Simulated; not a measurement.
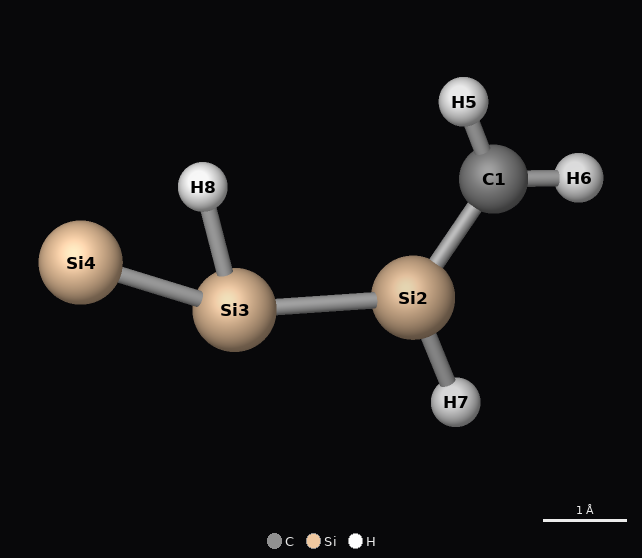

Atoms carry their numbers in the input. Computed geometry: PBE-D4/def2-SVP optimisation. No frequency run is at hand to confirm it as a minimum.

List the bonds and their lengths.

```json
{"bond": "C1–Si2", "length (Å)": "1.733"}
{"bond": "C1–H5", "length (Å)": "1.101"}
{"bond": "C1–H6", "length (Å)": "1.102"}
{"bond": "Si2–Si3", "length (Å)": "2.303"}
{"bond": "Si2–H7", "length (Å)": "1.499"}
{"bond": "Si3–Si4", "length (Å)": "2.148"}
{"bond": "Si3–H8", "length (Å)": "1.658"}
```

Run time: a run of the calculation behind this (8 atoms in its input) took 29 s on 2 threads of Intel Xeon Platinum 8259CL. The host was shared, and the program was a development build.
